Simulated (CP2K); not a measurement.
# A workflow on CH5BCl2S (SMILES C[B-]([SH2+])(Cl)Cl)

We compute a structure relaxation (PM3), then vibrational wavenumbers, then a saddle-point search of CH5BCl2S. 

The calculation is run with CP2K 2026.2.

2 further runs of the same task are left out: 1 that didn't finish, 1 set aside as unsound or not needed.

### Step 1. The molecule

CH5BCl2S: 10 atoms, total charge 0, spin state singlet. SMILES: `C[B-]([SH2+])(Cl)Cl`. All atoms were displaced at random from a relaxed shape. The run starts from this shape.

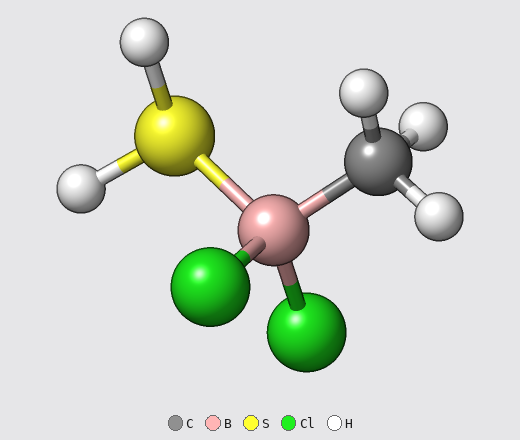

The structure, seen from a chosen angle (carbon grey, boron pink, sulfur yellow, chlorine green, hydrogen white).

### Step 2. A structure relaxation at PM3 (run 1)

The input, molecule.xyz:

```xyz
10

C     -1.161492    -0.421602     0.244545
B      0.016728     0.221083    -0.535713
S      1.596140    -0.243145     0.369704
Cl     0.161468    -0.569589    -2.122114
Cl    -0.117633     2.003131    -0.666437
H     -1.177526    -1.497432     0.343957
H     -1.307951     0.014630     1.284531
H     -2.140218    -0.124054    -0.267755
H      1.580567     0.291996     1.750360
H      2.720603     0.198433    -0.272490
```

The input, qs.inp:

```
&GLOBAL
    PROJECT_NAME qs
    RUN_TYPE GEO_OPT
    PRINT_LEVEL LOW
&END GLOBAL

&MOTION
    &GEO_OPT
        OPTIMIZER LBFGS
        MAX_ITER 100
        MAX_FORCE 1.0E-04
        RMS_FORCE 6.7E-05
    &END GEO_OPT
    &PRINT
        &TRAJECTORY
            &EACH
                GEO_OPT 1
            &END EACH
        &END TRAJECTORY
        &FORCES ON
            &EACH
                GEO_OPT 1
            &END EACH
        &END FORCES
        &RESTART OFF
        &END RESTART
        &RESTART_HISTORY OFF
        &END RESTART_HISTORY
    &END PRINT
&END MOTION

&FORCE_EVAL
    METHOD Quickstep
    &DFT
        &QS
            METHOD PM3
            EPS_DEFAULT 1.0E-10
            &SE
                &COULOMB
                    CUTOFF [angstrom] 50
                    RC_RANGE [angstrom] 0
                &END COULOMB
                &EXCHANGE
                    CUTOFF [angstrom] 50
                    RC_RANGE [angstrom] 0
                &END EXCHANGE
            &END SE
        &END QS
        &POISSON
            PERIODIC NONE
            POISSON_SOLVER ANALYTIC
        &END POISSON
        &SCF
            SCF_GUESS ATOMIC
            EPS_SCF 1.0E-07
            MAX_SCF 80
            ADDED_MOS 4
            &DIAGONALIZATION
                ALGORITHM STANDARD
            &END DIAGONALIZATION
            &MIXING
                METHOD DIRECT_P_MIXING
                ALPHA 0.4
            &END MIXING
        &END SCF
        &PRINT
            &MOMENTS
                PERIODIC F
                REFERENCE COM
                MAX_MOMENT 1
            &END MOMENTS
            &MULLIKEN OFF
            &END MULLIKEN
            &HIRSHFELD OFF
            &END HIRSHFELD
        &END PRINT
    &END DFT
    &SUBSYS
        &CELL
            ABC 14.9 13.5 13.9
            PERIODIC NONE
        &END CELL
        &TOPOLOGY
            COORD_FILE_NAME molecule.xyz
            COORD_FILE_FORMAT XYZ
            &CENTER_COORDINATES
            &END CENTER_COORDINATES
        &END TOPOLOGY
    &END SUBSYS
&END FORCE_EVAL
```

Launch:

```sh
$ OMP_NUM_THREADS=1 cp2k.psmp -i qs.inp > qs.out 2>&1
```

The program printed:

```text
CP2K| version string:                                       CP2K version 2026.2
 CP2K| Input file name                                                    qs.inp

 GLOBAL| Basis set file name                                           BASIS_SET
 GLOBAL| Potential file name                                           POTENTIAL
 GLOBAL| Coordinate file name                                       molecule.xyz
 GLOBAL| Method name                                                        CP2K
 GLOBAL| Project name                                                         qs
 GLOBAL| Run type                                                        GEO_OPT
 GLOBAL| FFT library                                                       FFTW3
 GLOBAL| Diagonalization library                                       ScaLAPACK
 GLOBAL| Global print level                                                  LOW
 GLOBAL| Total number of message passing processes                             1
 GLOBAL| Number of threads for this process                                    1
 GLOBAL| CPU model name                                                  UNKNOWN

 GENERATE|  Preliminary Number of Bonds generated:                             0
 GENERATE|  Achieved consistency in connectivity generation.

                                   2008 - 2015

 SEMIEMPIRICAL|                             Coulomb Integral cutoff/taper values
 SEMIEMPIRICAL| Cutoff [a.u.]                                             94.486
 SEMIEMPIRICAL| Taper  [a.u.]                                             94.486
 SEMIEMPIRICAL| Range  [a.u.]                                              0.000

 SEMIEMPIRICAL|                            Exchange Integral cutoff/taper values
 SEMIEMPIRICAL| Cutoff [a.u.]                                             94.486
 SEMIEMPIRICAL| Taper  [a.u.]                                             94.486
 SEMIEMPIRICAL| Range  [a.u.]                                              0.000

 TOTAL NUMBERS AND MAXIMUM NUMBERS

  Total number of            - Atomic kinds:                                   5
                             - Atoms:                                         10
                             - Shell sets:                                    15
                             - Shells:                                        15
                             - Primitive Cartesian functions:                 90
                             - Cartesian basis functions:                     25
                             - Spherical basis functions:                     25

  Maximum angular momentum of the orbital basis functions:                     1

 SCF PARAMETERS         Density guess:                                    ATOMIC
                        --------------------------------------------------------
                        max_scf:                                              80
                        max_scf_history:                                       0
                        max_diis:                                              4
                        --------------------------------------------------------
                        eps_scf:                                        1.00E-07
                        eps_scf_history:                                0.00E+00
                        eps_diis:                                       1.00E-01
                        eps_eigval:                                     1.00E-05
                        --------------------------------------------------------
                        level_shift [a.u.]:                             0.000000
                        added MOs                                         4    0
                        --------------------------------------------------------
                        Mixing method:                           DIRECT_P_MIXING
                        --------------------------------------------------------
                        No outer SCF

 *******************************************************************************
 ***                     STARTING GEOMETRY OPTIMIZATION                      ***
 ***                                 L-BFGS                                  ***
 *******************************************************************************

 L-BFGS| RUNNING THE L-BFGS-B CODE
 L-BFGS| Machine precision = 2.220D-16

 L-BFGS| N =           30    M =            5
 L-BFGS| This problem is unconstrained.

 L-BFGS| At X0         0 variables are exactly at the bounds

 --------------------------
 OPTIMIZATION STEP:      1
 --------------------------

 Extrapolation method: initial_guess

 Number of electrons:                                                         32
 Number of occupied orbitals:                                                 16
 Number of molecular orbitals:                                                20

 Number of orbital functions:                                                 25
 Number of independent orbital functions:                                     25

 SCF WAVEFUNCTION OPTIMIZATION

  Step     Update method      Time    Convergence         Total energy    Change
[... 99 lines left out ...]
 SE_DIPOLE| Moment [a.u.]          -1.26178125       0.18766487      -1.51478376
[... 72 lines left out ...]
 OPT| Maximum step size is converged                                          NO
[... 72 lines left out ...]
 SE_DIPOLE| Moment [Debye]         -3.90088805       0.83900499      -4.40062063
[... 73 lines left out ...]
  Total energy [eV]:                                        -1077.15858108333737
[... 34 lines left out ...]
 OPT| Convergence limit for RMS gradient                            0.0000670000
[... 102 lines left out ...]
  Heat of formation [kcal/mol]:                              -107.52376037946590
[... 32 lines left out ...]
 OPT| RMS gradient is converged                                               NO
[... 72 lines left out ...]
 OPT| RMS step size is converged                                              NO
[... 70 lines left out ...]
 OPT| Total energy [hartree]                                      -39.5873769522
[... 69 lines left out ...]
 SE_DIPOLE| Dipole type                                             non-periodic
[... 49 lines left out ...]
  Step     Update method      Time    Convergence         Total energy    Change
[... 57 lines left out ...]
 OPT| Convergence limit for maximum gradient                        0.0001000000
[... 72 lines left out ...]
 OPT| Convergence limit for maximum step size                       0.0030000000
[... 59 lines left out ...]
 SE_DIPOLE| Moment [a.u.]          -1.48612873       0.45585501      -1.71343422
[... 65 lines left out ...]
 OPT| Maximum step size is converged                                          NO
[... 63 lines left out ...]
 SE_DIPOLE| Moment [Debye]         -3.78430642       1.16208268      -4.36201733
[... 73 lines left out ...]
  Total energy [eV]:                                        -1077.24231556677751
[... 34 lines left out ...]
 OPT| Convergence limit for RMS gradient                            0.0000670000
[... 71 lines left out ...]
 OPT| Convergence limit for RMS step size                           0.0015000000
[... 61 lines left out ...]
 SE_DIPOLE| Derivative [a.u.]       0.00000000       0.00000000       0.00000000
[... 72 lines left out ...]
 SE_DIPOLE| Dipole type                                             non-periodic
[... 49 lines left out ...]
  Step     Update method      Time    Convergence         Total energy    Change
[... 56 lines left out ...]
 OPT| Convergence limit for maximum gradient                        0.0001000000
[... 71 lines left out ...]
 OPT| Convergence limit for maximum step size                       0.0030000000
[... 61 lines left out ...]
 SE_DIPOLE| Moment [a.u.]          -1.51828220       0.50779849      -1.64163103
[... 65 lines left out ...]
  *** SCF run converged in    14 steps ***
[... 38 lines left out ...]
 OPT| Maximum gradient is converged                                           NO
[... 71 lines left out ...]
 OPT| Maximum step size is converged                                          NO
[... 63 lines left out ...]
 SE_DIPOLE| Moment [Debye]         -3.88735838       1.32608814      -4.13530121
[... 72 lines left out ...]
  Total energy [eV]:                                        -1077.24653816159594
[... 34 lines left out ...]
 OPT| Convergence limit for RMS gradient                            0.0000670000
[... 71 lines left out ...]
 OPT| Convergence limit for RMS step size                           0.0015000000
[... 61 lines left out ...]
 SE_DIPOLE| Derivative [a.u.]       0.00000000       0.00000000       0.00000000
[... 73 lines left out ...]
  Heat of formation [kcal/mol]:                              -108.64326320868953
[... 32 lines left out ...]
 OPT| RMS gradient is converged                                              YES
[... 70 lines left out ...]
 OPT| RMS step size is converged                                              NO
[... 67 lines left out ...]
 OPT| Total energy [hartree]                                      -39.5880876400
[... 66 lines left out ...]
 SE_DIPOLE| Dipole type                                             non-periodic
[... 49 lines left out ...]
  Step     Update method      Time    Convergence         Total energy    Change
[... 78 lines left out ...]
 SE_DIPOLE| Moment [a.u.]          -1.53427450       0.53144304      -1.62299286
[... 66 lines left out ...]
  *** SCF run converged in    15 steps ***
[... 6 lines left out ...]
  Total energy [eV]:                                        -1077.24670189170843

  Atomic reference energy [eV]:                              1072.53539892371759
  Heat of formation [kcal/mol]:                              -108.64523605185931

 SE_DIPOLE| Dipole type                                             non-periodic
 SE_DIPOLE| Moment [a.u.]          -1.53366751       0.53115208      -1.62300154
 SE_DIPOLE| Moment [Debye]         -3.89819361       1.35005380      -4.12525804
 SE_DIPOLE| Derivative [a.u.]       0.00000000       0.00000000       0.00000000

 ENERGY| Total FORCE_EVAL ( QS ) energy [hartree]            -39.588089586710126

 L-BFGS| At iterate   54    f= -3.95881D+01    |proj g|=  8.37454D-05

 OPT| **************************************************************************
 OPT| Step number                                                             54
 OPT| Optimization method                                                  LBFGS
 OPT| Total energy [hartree]                                      -39.5880895867
 OPT| Effective energy change [hartree]                            -0.0000002727
 OPT| Decrease in energy                                                     YES
 OPT| Used time [s]                                                        0.035
 OPT|
 OPT| Maximum step size                                             0.0016849796
 OPT| Convergence limit for maximum step size                       0.0030000000
 OPT| Maximum step size is converged                                         YES
 OPT|
 OPT| RMS step size                                                 0.0005710916
 OPT| Convergence limit for RMS step size                           0.0015000000
 OPT| RMS step size is converged                                             YES
 OPT|
 OPT| Maximum gradient                                              0.0000837454
 OPT| Convergence limit for maximum gradient                        0.0001000000
 OPT| Maximum gradient is converged                                          YES
 OPT|
 OPT| RMS gradient                                                  0.0000399040
 OPT| Convergence limit for RMS gradient                            0.0000670000
 OPT| RMS gradient is converged                                              YES
 OPT| **************************************************************************
 OPT| Estimated peak process memory after this step [MiB]                    139

 *******************************************************************************
 ***                    GEOMETRY OPTIMIZATION COMPLETED                      ***
 *******************************************************************************

 write_final_structure: Optimization converged, writing XYZ file gladly:
  qs-FINAL-1_54.xyz

 write_final_structure: Optimization converged, writing CIF file gladly:
  qs-FINAL-1_54.cif

 write_final_structure: Done!

                    Reevaluating energy at the minimum

 Extrapolation method: ASPC

 Number of electrons:                                                         32
 Number of occupied orbitals:                                                 16
 Number of molecular orbitals:                                                20

 Number of orbital functions:                                                 25
 Number of independent orbital functions:                                     25

 SCF WAVEFUNCTION OPTIMIZATION

  Step     Update method      Time    Convergence         Total energy    Change
  ------------------------------------------------------------------------------
     1 P_Mix/Diag. 0.40E+00    0.0     0.00065123       -39.5880872358 -3.96E+01
     2 P_Mix/Diag. 0.40E+00    0.0     0.00051499       -39.5880878666 -6.31E-07
     3 DIIS/Diag.  0.75E-04    0.0     0.00073684       -39.5880883645 -4.98E-07
     4 DIIS/Diag.  0.26E-04    0.0     0.00007377       -39.5880895785 -1.21E-06
     5 DIIS/Diag.  0.39E-04    0.0     0.00005094       -39.5880895666  1.19E-08
     6 DIIS/Diag.  0.30E-04    0.0     0.00017564       -39.5880895749 -8.34E-09
     7 DIIS/Diag.  0.10E-05    0.0     0.00000445       -39.5880895867 -1.18E-08
     8 DIIS/Diag.  0.34E-06    0.0     0.00000206       -39.5880895867 -1.32E-11
     9 DIIS/Diag.  0.12E-06    0.0     0.00000041       -39.5880895867 -2.36E-12
    10 DIIS/Diag.  0.64E-07    0.0     0.00000010       -39.5880895867 -3.41E-13

  *** SCF run converged in    10 steps ***

  Core-core repulsion energy [eV]:                           2233.63646410914725
  Core Hamiltonian energy [eV]:                             -1601.12472002768982
  Two-electron integral energy [eV]:                        -3419.51689194632399
  Electronic energy [eV]:                                   -3310.88316600085227

  Total energy [eV]:                                        -1077.24670189170456

  Atomic reference energy [eV]:                              1072.53539892371759
  Heat of formation [kcal/mol]:                              -108.64523605177460

 SE_DIPOLE| Dipole type                                             non-periodic
 SE_DIPOLE| Moment [a.u.]          -1.53366741       0.53115226      -1.62300172
 SE_DIPOLE| Moment [Debye]         -3.89819336       1.35005426      -4.12525850
 SE_DIPOLE| Derivative [a.u.]       0.00000000       0.00000000       0.00000000

 ENERGY| Total FORCE_EVAL ( QS ) energy [hartree]            -39.588089586709991

 MEMORY| Estimated peak process memory [MiB]                                 139

 -------------------------------------------------------------------------------
 -                                                                             -
 -                                T I M I N G                                  -
 -                                                                             -
 -------------------------------------------------------------------------------
 SUBROUTINE                       CALLS  ASD         SELF TIME        TOTAL TIME
                                MAXIMUM       AVERAGE  MAXIMUM  AVERAGE  MAXIMUM
 CP2K                                 1  1.0    0.003    0.003    2.262    2.262
 cp_geo_opt                           1  2.0    0.000    0.000    2.250    2.250
 geoopt_lbfgs                         1  3.0    0.002    0.002    2.250    2.250
 cp_opt_gopt_step                    54  4.0    0.010    0.010    2.224    2.224
 cp_eval_at                          61  5.0    0.009    0.009    2.223    2.223
 qs_forces                           60  6.0    0.006    0.006    2.189    2.189
 qs_energies                         61  7.0    0.003    0.003    2.062    2.062
 scf_env_do_scf                      61  8.0    0.002    0.002    1.886    1.886
 scf_env_do_scf_inner_loop          966  9.0    0.062    0.062    1.883    1.883
 qs_scf_new_mos                     966 10.0    0.011    0.011    1.275    1.275
 calculate_dm_sparse               1026 11.0    0.006    0.006    0.829    0.829
 cp_dbcsr_plus_fm_fm_t             1026 12.0    0.013    0.013    0.820    0.820
 dbcsr_multiply_generic            1026 13.0    0.037    0.037    0.614    0.614
 rebuild_ks_matrix                 1026 10.8    0.002    0.002    0.475    0.475
 build_se_fock_matrix              1026 11.8    0.014    0.014    0.473    0.473
 -------------------------------------------------------------------------------

 -------------------------------------------------------------------------------
```

Run time: 2.7 s. Hardware: 1 thread of Arm Neoverse N1, shared host; peak memory 0.14 GiB.

Steps, from the record of the run:

```csv
step,energy from the first frame kept (eV),largest force (eV/Å)
1,0.0000,1.2980
4,-0.2994,0.7860
7,-0.3319,0.1590
10,-0.3402,0.2325
13,-0.3442,0.1964
16,-0.3451,0.0391
19,-0.3455,0.0219
22,-0.3456,0.0305
25,-0.3458,0.0197
28,-0.3459,0.0174
31,-0.3462,0.0883
34,-0.3465,0.0225
37,-0.3469,0.0237
40,-0.3472,0.1086
43,-0.3476,0.0252
46,-0.3479,0.0167
49,-0.3480,0.0093
52,-0.3480,0.0242
55,-0.3481,0.0055
```

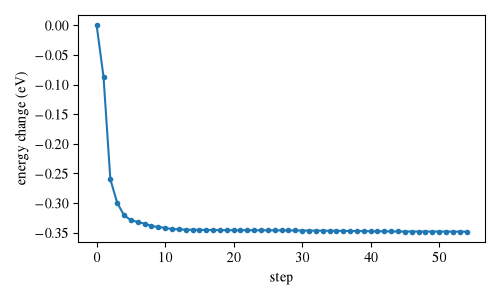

Energy along the run.

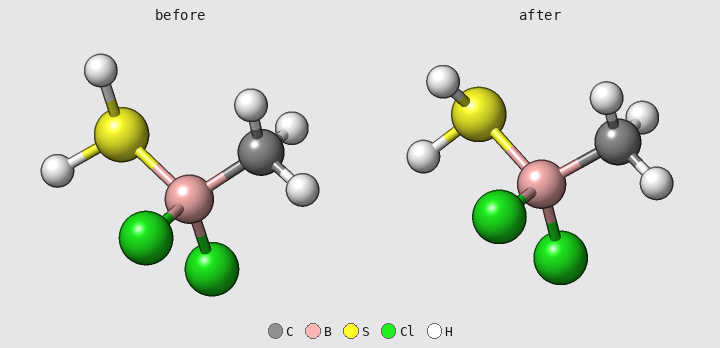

Before and after, at one scale.

After the run. Bond lengths: C1–B2 1.590 Å, B2–S3 1.906 Å, B2–Cl4 1.737 Å, B2–Cl5 1.741 Å, C1–H6 1.091 Å, C1–H7 1.091 Å, C1–H8 1.091 Å, S3–H9 1.284 Å, S3–H10 1.286 Å. Some angles: C1–B2–S3 107.6°, C1–B2–Cl4 109.5°, C1–B2–Cl5 109.3°, S3–B2–Cl4 107.3°, S3–B2–Cl5 111.8°, Cl4–B2–Cl5 111.1°, B2–C1–H6 109.5°, B2–C1–H7 109.6°, B2–C1–H8 107.8°, B2–S3–H9 102.7°.

(Continued in part 2 of 3.)
